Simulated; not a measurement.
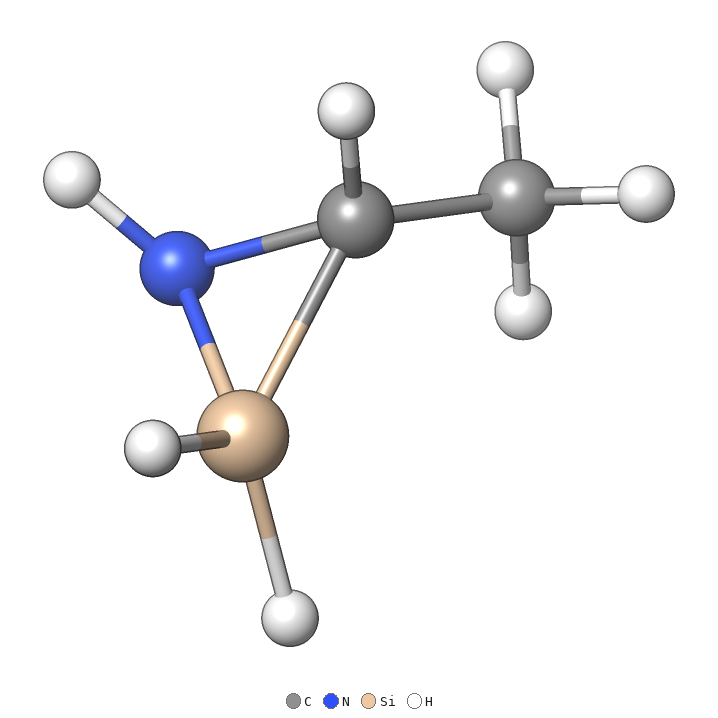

A ball-and-stick model of a molecule.

The computed structure is the end point of a PBE0-D4/def2-TZVP optimisation.

Q: Which formula does it have?

A: C₂H₇NSi, 11 atoms: 2 carbon, 7 hydrogen, 1 nitrogen and 1 silicon.

Q: Describe its rings.

A: Independent rings (smallest set): 1 of 3 members.

Q: Give a SMILES string for it.

A: C[C@H]1N[SiH2]1

Q: Name functional groups in it.

A: Among them: Si–H bond, Si–N bond.

Q: Count the bonded pairs by element.

A: 4 C–H, 2 Si–H, 1 C–C, 1 C–N, 1 N–Si, 1 C–Si, 1 N–H.

Run time: the PBE0-D4/def2-TZVP relaxation behind this (11 atoms in its input) took 34 s on 2 threads of Arm Neoverse V1. The host was shared, and the program was a development build.
